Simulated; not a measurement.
# A CdSe/CdS heterostructure: alignment and tunnelling, part 2 of 6

Aim: the band alignment of CdSe/CdS and what a thin layer of the second crystal passes. The lead is CdSe zinc blende(111) and the layer set into it CdS zinc blende(111), on a common net of side 4.292 Å (-2.1 % and +2.2 % against typed lattice constants near PBE's). Layer spacings come from each crystal relaxed along the normal on that net, and the joins take bond lengths estimated from both crystals. The first steps treat the bulk crystals alone. r2SCAN has lattice constants of its own, so the true strain differs. A measured valence offset exists (0.42 eV, CdSe higher) and is compared at the end.

r2SCAN DFT, plane waves, PAW files (the session's first sound run).

So far. Step 3 (The bulk crystal and its band edges, strain -0.021 …): The searched edges give 1.03 eV, as on the mesh.

## 4. Relaxing along the normal, strain 0.0219, crystal CdS zinc blende(111)

System of this step: CdS. The structure is trigonal, space group R3m (No. 160). Conventional cell: a = 4.292 Å, b = 4.292 Å, c = 10.131 Å, α = 90.00°, β = 90.00°, γ = 120.00°. Nearest to Cd lie 4 S at 2.53 to 2.62 Å. Nearest to S lie 4 Cd at 2.53 to 2.62 Å. Farther neighbours and most contacts between anions are not listed.

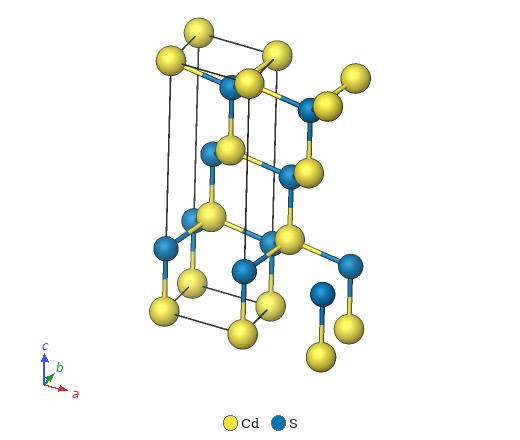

The cell of this step (cadmium yellow, sulfur blue). Bonds to atoms that aren't drawn are left out. 2×1×1 cells are drawn. Some periodic images of atoms are drawn too.

The crystal is held to the common net and relaxed along the normal.

Contents of input.yaml:

```yaml
crystal:
  lattice:
    - [4.292, 0.0, 0.0]
    - [-2.146, 3.716981033, 0.0]
    - [0.0, 0.0, 10.1310020716]
  atoms:
    - { symbol: Cd, position: [0.0, 0.0, 0.0] }
    - { symbol: S, position: [0.0, 0.0, 0.25] }
    - { symbol: Cd, position: [0.3333333333, 0.6666666667, 0.3333333333] }
    - { symbol: S, position: [0.3333333333, 0.6666666667, 0.5833333333] }
    - { symbol: Cd, position: [0.6666666667, 0.3333333333, 0.6666666667] }
    - { symbol: S, position: [0.6666666667, 0.3333333333, 0.9166666667] }
kpoints:
  mp_grid: { grid: [6, 6, 4] }
scf:
  occupations: { method: fixed }
  max_iter: 120
hamiltonian:
  xc: r2scan
output: {}
relax:
  f_tol: 0.01
  max_steps: 40
  cell: { fix: [a, b, angles] }
```

Launch:

```console
dft run input.yaml --threads 4 --pin off --max-ram 16384MiB --backend cpu --events-out ev --progress --plain --runs-dir out
```

Numbers of over 12 decimals in the logs are rounded to 6 here.

The log of the run:

```text
[...]
Crystal: 6 atoms, lattice volume = 161.623 Å³
Basis set: ecut = 500 eV, 4111 PW (Γ), exchange–correlation on 128×128×300 points (64 copies of the dense FFT grid, shifted against one another)
Bands: 47, of which v1, the nominal top of the filled ones, is band 39 counted from 1 (38 counted from 0)
Symmetry: 18 space group operations
[...]
k-points: 24 of 144 (time reversal used)
[...]
SCF iter   1: F=—  HF=-27526.664509 eV  |F-HF|=—  |Δ(HF+E_count)|=         —  Δρ=5.79e-3  dr2=2.83e-2  dr2_τ=4.55e-2  ethr=1.77e-3  ⟨swp⟩=5.0  Hψ=3509  notcnv=0  defer=132
[...]
SCF iter   7: F=-27526.693481 eV  HF=-27526.693481 eV  |F-HF|=2.36e-9  |Δ(HF+E_count)|=   1.90e-7  Δρ=2.54e-6  dr2=1.07e-8  dr2_τ=1.34e-9  ethr=1.28e-10  ⟨swp⟩=4.0  Hψ=3721  notcnv=0
SCF 1 converged in 7 iterations: F = -27526.693481 eV  dr2 = 1.07e-8
[...]
relax step   1: F+E_penalty+E_count = -27526.69348094 eV  Δ(F+E_penalty+E_count) = +0.000e0 eV  max|allowed force component| = 2.126e-1 eV/Å  Δτ_max = 0.0000 Å  P = -3.026 GPa  Ω = 161.623 Å³  fix = [a, b, alpha, beta, gamma]  reactions: a -4.093, b -4.093 GPa  (7 SCF iters, dr2 threshold 1.00e-7 eV, accepted)
Crystal: 6 atoms, lattice volume = 157.641 Å³
Basis set: ecut = 500 eV, 4003 PW (Γ), exchange–correlation on 128×128×300 points (64 copies of the dense FFT grid, shifted against one another)
[...]
SCF iter   7: F=-27526.729809 eV  HF=-27526.729809 eV  |F-HF|=2.71e-9  |Δ(HF+E_count)|=   2.15e-7  Δρ=6.76e-6  dr2=7.87e-8  dr2_τ=5.09e-9  ethr=7.69e-10  ⟨swp⟩=4.0  Hψ=3494  notcnv=0
SCF 2 converged in 7 iterations: F = -27526.729809 eV  dr2 = 7.87e-8
relax step   2: F+E_penalty+E_count = -27526.72980874 eV  Δ(F+E_penalty+E_count) = -3.633e-2 eV  max|allowed force component| = 8.886e-2 eV/Å  Δτ_max = 0.0347 Å  P = -1.959 GPa  Ω = 157.641 Å³  energy of the carried Pulay correction = +1.152e-3 eV  fix = [a, b, alpha, beta, gamma]  reactions: a -3.199, b -3.199 GPa  (7 SCF iters, dr2 threshold 6.00e-7 eV, accepted)
Crystal: 6 atoms, lattice volume = 157.732 Å³
Basis set: ecut = 500 eV, 4027 PW (Γ), exchange–correlation on 128×128×300 points (64 copies of the dense FFT grid, shifted against one another)
[...]
SCF iter   5: F=-27526.732304 eV  HF=-27526.732304 eV  |F-HF|=2.64e-8  |Δ(HF+E_count)|=   9.25e-7  Δρ=1.37e-5  dr2=2.60e-7  dr2_τ=5.62e-9  ethr=7.69e-10  ⟨swp⟩=4.0  Hψ=3671  notcnv=0
SCF 3 converged in 5 iterations: F = -27526.732304 eV  dr2 = 2.60e-7
relax step   3: F+E_penalty+E_count = -27526.73230446 eV  Δ(F+E_penalty+E_count) = -2.496e-3 eV  max|allowed force component| = 1.470e-2 eV/Å  Δτ_max = 0.0078 Å  P = -2.052 GPa  Ω = 157.732 Å³  energy of the carried Pulay correction = +1.126e-3 eV  fix = [a, b, alpha, beta, gamma]  reactions: a -3.116, b -3.116 GPa  (5 SCF iters, dr2 threshold 6.00e-7 eV, accepted)
[...]
relax step   4: F+E_penalty+E_count = -27526.73237749 eV  Δ(F+E_penalty+E_count) = -7.303e-5 eV  max|allowed force component| = 3.677e-5 eV/Å  Δτ_max = 0.0017 Å  P = -2.065 GPa  Ω = 157.737 Å³  energy of the carried Pulay correction = +1.124e-3 eV  fix = [a, b, alpha, beta, gamma]  reactions: a -3.096, b -3.096 GPa  (5 SCF iters, dr2 threshold 1.46e-8 eV, accepted)
[...]
SCF iter   5: F=-27526.731367 eV  HF=-27526.731367 eV  |F-HF|=2.55e-11  |Δ(HF+E_count)|=  2.69e-10  Δρ=1.38e-7  dr2=1.67e-11  dr2_τ=1.00e-11  ethr=1.00e-12  ⟨swp⟩=5.0  Hψ=3842  notcnv=0
SCF 5 converged in 5 iterations: F = -27526.731367 eV  dr2 = 1.67e-11
relax step   5: F+E_penalty+E_count = -27526.73136691 eV  Δ(F+E_penalty+E_count) = +1.011e-3 eV  max|allowed force component| = 6.551e-5 eV/Å  Δτ_max = 0.0000 Å  P = -2.071 GPa  Ω = 157.737 Å³  fix = [a, b, alpha, beta, gamma]  reactions: a -3.099, b -3.099 GPa  stress off target by 1.47e-2 GPa on what of the cell is left free  SCF on the basis re-selected at this cell (its energy is not comparable with the rows above)  (5 SCF iters)
[...]
SCF converged after 5 iterations
Free energy (F): -27526.731367 eV
[...]
Internal energy: -27526.731367 eV  (E = F + TS)
E sigma→0 (E₀):  -27526.731367 eV
Fermi energy:    5.966399 eV
[...]
--- Forces (eV/Å), atoms counted from 1 ---
  atom   1  Cd     0.00000000     0.00000000     0.00007074
  atom   2  S     -0.00000000    -0.00000000    -0.00006028
  atom   3  Cd     0.00000000     0.00000000     0.00007074
  atom   4  S     -0.00000000    -0.00000000    -0.00006028
  atom   5  Cd     0.00000000     0.00000000     0.00007074
  atom   6  S     -0.00000000    -0.00000000    -0.00006028
  max |Σ_I F_I| component: 3.14e-5 eV/Å
--- Stress (GPa, compression-positive) ---
       -3.098616      -0.000000      -0.000000
       -0.000000      -3.098616       0.000000
       -0.000000       0.000000      -0.014655
  P = ⅓ Tr σ = -2.0706 GPa (-20.706 kbar)
--- Relaxed structure (4 steps of the walk, 4 accepted, 1 SCFs on fresh bases) ---
[...]
cell:  # Å, volume = 157.7366 Å³
    - [4.292000, 0, 0]
    - [-2.146000, 3.716981, 0]
    - [0, 0, 9.887407]
  atoms:
    - { symbol: Cd, position: [-7.633466386456408e-19, 0, -0.00436928] }
    - { symbol: S, position: [7.63346638645641e-19, 0, 0.254369] }
    - { symbol: Cd, position: [0.333333, 0.666667, 0.328964] }
    - { symbol: S, position: [0.333333, 0.666667, 0.587703] }
    - { symbol: Cd, position: [0.666667, 0.333333, 0.662297] }
    - { symbol: S, position: [0.666667, 0.333333, 0.921036] }
```

It took 34 s on 4 threads of Arm Neoverse V1, shared host; peak memory 0.79 GiB; 2.2 min of CPU time.

Step by step:

```
step  energy less that of the first step (eV)  largest force component (eV/Å)  pressure (GPa)  volume (Å³)
   1                                   0.0000                          0.2126           -3.03       161.62
   2                                  -0.0363                          0.0889           -1.96       157.64
   3                                  -0.0388                          0.0147           -2.05       157.73
   4                                  -0.0389                          0.0000           -2.07       157.74
  5*                                  -0.0379                          0.0001           -2.07       157.74
```

Relaxation steps marked * repeat the geometry before them on a plane-wave basis chosen anew for their cell, so energy and pressure can jump there.

The run keeps the 18 symmetry operations that it works with, so distortions that break them were not tested.

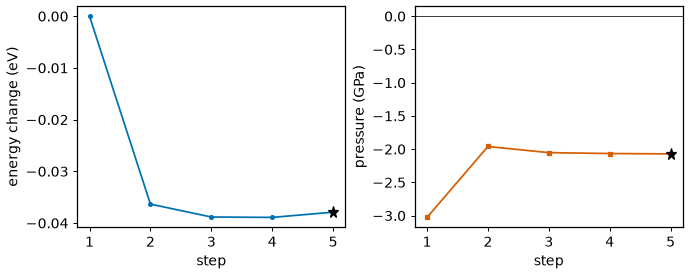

Energy and pressure along the relaxation. Stars mark steps on a basis chosen anew.

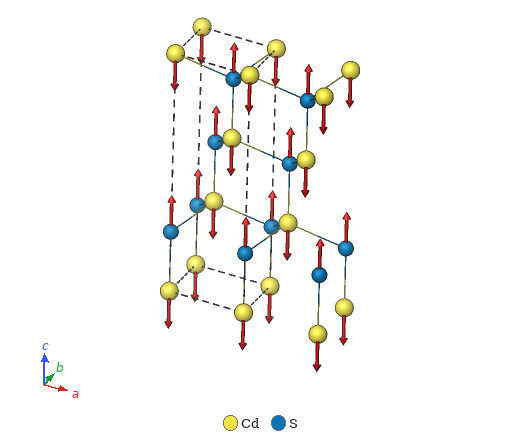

Displacements in the relaxation, exaggerated, measured against the changing cell; the longest in the cell stands for 0.04 Å. Bonds to atoms that aren't drawn are left out. 2×1×1 cells are drawn. Some periodic images of atoms are drawn too.

```
conventional cell, symmetrised  before  after  change
                         a (Å)   4.292  4.292  -0.0 %
                         b (Å)   4.292  4.292  -0.0 %
                         c (Å)  10.131  9.887  -2.4 %
              volume (Å³/atom)   26.94  26.29  -2.4 %
```

The atoms that moved most (Å, as changes of fractional coordinates times the final cell):

```
atom     dx     dy      dz  length
  S2  0.000  0.000   0.043   0.043
 Cd1  0.000  0.000  -0.043   0.043
 Cd3  0.000  0.000  -0.043   0.043
 Cd5  0.000  0.000  -0.043   0.043
  S4  0.000  0.000   0.043   0.043
  S6  0.000  0.000   0.043   0.043
```

The relaxed structure:

```xyz
6
Lattice="4.2920 0.0000 0.0000 -2.1460 3.7170 0.0000 0.0000 0.0000 9.8874" Properties=species:S:1:pos:R:3 pbc="T T T"
Cd    0.0000    0.0000   -0.0432
S     0.0000    0.0000    2.5151
Cd    0.0000    2.4780    3.2526
S     0.0000    2.4780    5.8109
Cd    2.1460    1.2390    6.5484
S     2.1460    1.2390    9.1067
```

Numbers from this step:

```
free energy  : -27526.7314 eV
Fermi energy : 5.966 eV
pressure     : -2.071 GPa
```

The relaxation ends with a largest force component of 6.6e-5 eV/Å.

## 5. Band edges, strain 0.0219, crystal CdS zinc blende(111)

The band edges of the next crystal.

Contents of input.yaml:

```yaml
crystal:
  lattice:
    - [4.292, 0.0, 0.0]
    - [-2.146, 3.716981033, 0.0]
    - [0.0, 0.0, 9.8874073617]
  atoms:
    - { symbol: Cd, position: [0.0, 0.0, -0.0043692826] }
    - { symbol: S, position: [0.0, 0.0, 0.2543692826] }
    - { symbol: Cd, position: [0.3333333333, 0.6666666667, 0.3289640507] }
    - { symbol: S, position: [0.3333333333, 0.6666666667, 0.5877026159] }
    - { symbol: Cd, position: [0.6666666667, 0.3333333333, 0.6622973841] }
    - { symbol: S, position: [0.6666666667, 0.3333333333, 0.9210359493] }
kpoints:
  mp_grid: { grid: [8, 8, 4] }
  band_path: { path: [VBM, CBM], npoints: 24 }
scf:
  occupations: { method: fixed }
  max_iter: 120
hamiltonian:
  xc: r2scan
output:
  eigenvalues: true
checkpoint:
  write: CdS.run
  compress: false
  write_wavefunctions: false
```

The log of the run:

```text
[...]
Crystal: 6 atoms, lattice volume = 157.737 Å³
Basis set: ecut = 500 eV, 4027 PW (Γ), exchange–correlation on 128×128×300 points (64 copies of the dense FFT grid, shifted against one another)
Bands: 47, of which v1, the nominal top of the filled ones, is band 39 counted from 1 (38 counted from 0)
Symmetry: 18 space group operations
[...]
k-points: 35 of 256 (time reversal used)
[...]
SCF iter   1: F=—  HF=-27526.702426 eV  |F-HF|=—  |Δ(HF+E_count)|=         —  Δρ=5.82e-3  dr2=2.79e-2  dr2_τ=4.62e-2  ethr=1.77e-3  ⟨swp⟩=5.0  Hψ=5130  notcnv=0  defer=191
[...]
SCF iter   7: F=-27526.733303 eV  HF=-27526.733303 eV  |F-HF|=3.50e-9  |Δ(HF+E_count)|=   1.75e-7  Δρ=2.60e-6  dr2=1.00e-8  dr2_τ=1.28e-9  ethr=1.28e-10  ⟨swp⟩=9.7  Hψ=6472  notcnv=0
SCF 1 converged in 7 iterations: F = -27526.733303 eV  dr2 = 1.00e-8
[...]
SCF converged after 7 iterations
Free energy (F): -27526.733303 eV
[...]
Internal energy: -27526.733303 eV  (E = F + TS)
E sigma→0 (E₀):  -27526.733303 eV
Fermi energy:    5.965823 eV
[...]
--- Band table (eV; the first three rows and the last of 35) ---
  k-point 0: bands = [... 35 lower, 5.2092, 5.7806, 5.7806, 5.9658, 7.2728, 8.9200, 8.9200, 12.6983, ... 4 higher]
  k-point 1: bands = [... 35 lower, 5.3871, 5.4744, 5.7242, 5.7242, 7.7055, 8.7862, 8.9020, 12.6945, ... 4 higher]
  k-point 2: bands = [... 35 lower, 5.5764, 5.5764, 5.5764, 5.5764, 8.3523, 8.3523, 8.8806, 12.7603, ... 4 higher]
  k-point 34: bands = [... 35 lower, 4.0599, 4.4013, 4.4013, 4.8750, 10.6738, 11.2398, 11.2398, 11.6080, ... 4 higher]
```

Wall time 35 s (4 threads); peak memory 0.82 GiB.

This step gave:

- free energy: -27526.7333 eV
- gap on the k-mesh: 1.307 eV
- gap on path: 1.307 eV, by band count; negative where bands overlap

Levels at VBM (eV): -7.93, -7.93, -7.91, -7.84, -7.84, -7.84, -7.84, -7.51, -7.51, -7.49, -7.49, -7.49, -7.49, -7.44, -7.44, -3.14, -3.14, -0.76, -0.76, -0.76, -0.76, -0.19, -0.19, 0.00, 1.31, 2.95, 2.95, 6.73, 6.73, 7.10, 7.10, 7.16.

The searched edges give 1.31 eV, as on the mesh.

[end of part 2 of 6]

[Logs are printed without paths, hosts, clocks, repeated set-up lines and the standing remarks that a program may print on its own settings, such as how far it seeks lower states.]

[Hosts, paths, dates, database ids (printed as entryN), source tags and the programs' standing remarks are cut or masked in the printed files.]
